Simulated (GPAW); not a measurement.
## one B atom in a Li chain: current against bias, fitted and tested on a withheld row

System: one B atom in a Li chain, 10 Li and 1 B in the cell. Cell as run: a = 9.000, b = 9.000, c = 30.859 Å, angles 90.0, 90.0, 90.0°, 11 atoms. From the study “Segments of B in a Li chain: a series of junctions”.

Method: GPAW LCAO, PAW setups; Landauer transmission from Green's functions with principal layers (ASE), zero bias; GPAW LCAO, PAW setups; Landauer transmission from Green's functions with principal layers (ASE), zero bias (GPAW 26.7.0). Settings shared by all rows: foreign atoms 1, DZP basis, PBE, grid spacing 0.2 Å, smearing width 0.1 eV, energies (-2, 2, 0.05) eV, broadening 0.0001 eV, 13 k-points along the leads, period 8.85 Å, temperature 200 K. The geometry was built from estimated bond lengths and not relaxed, so the numbers describe this model structure. The run had no spin polarisation, so a magnetic state, which chains and small molecules with open shells often have, wasn't tested. The currents use the zero-bias T(E) throughout, which holds only while the bias is small against the distance to the nearest feature.

Current through one cell, from the zero-bias transmission. not self-consistent under bias; the bias window is split evenly.

Computed values, one withheld:

```
bias (V)  current (μA)
     0.1          1.57
     0.2          3.17
     0.5          8.31
       1         18.57
     1.5             ?
       2         34.62
```

What current should the row at bias = 1.5 V hold? Fit a suitable law to the other rows.

**Law.** With a transmission fixed at zero bias and a window split evenly, the current is odd in the bias: the first term is the conductance and the next ones follow the change of the transmission across the window. In symbols, I = c1 V + c3 V³ + c5 V⁵, with current in μA.

**Fit.** Least squares on 5 rows gives c1 = 15.7484, c3 = 3.6333 and c5 = -0.81073.

```
bias (V)  computed     fit  computed − fit
     0.1      1.57   1.578          -0.008
     0.2      3.17   3.178          -0.008
     0.5      8.31   8.303           0.007
       1     18.57  18.571          -0.001
       2     34.62  34.620           0.000
```

In this fit the linear term is a conductance of 0.203 G₀ (G₀ = 77.48 μS).

**Prediction.** At bias = 1.5 V the law predicts 29.729 μA. The computed value is 32.81 μA, 3.081 above the prediction (10.4 % of it). The row lies between fitted rows, so this is an interpolation. The miss is 500 times the rms residual of the fit, 0.006.

So the prediction fails: the law follows the fitted rows but not this one.

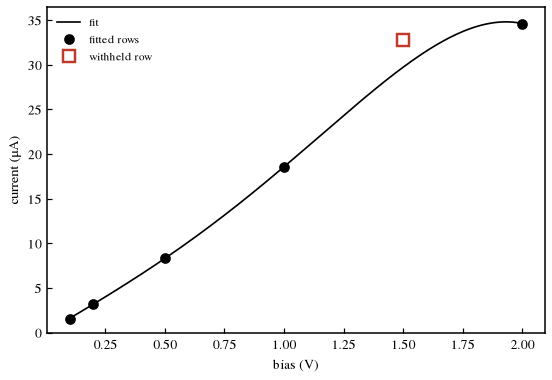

The rows, the fitted law and the withheld row.

Run time: 24 s on 1 thread of Arm Neoverse V2, shared host (GPAW, transmission, PBE, LCAO, Li10B, 11 atoms, k-mesh 1×1×3, basis dzp, transverse mesh 1×1).

[Logs are printed without paths, hosts, clocks, repeated set-up lines and the standing remarks that a program may print on its own settings, such as how far it seeks lower states.]

[Hosts, paths, dates, database ids (printed as entryN), source tags and the programs' standing remarks are cut or masked in the printed files.]
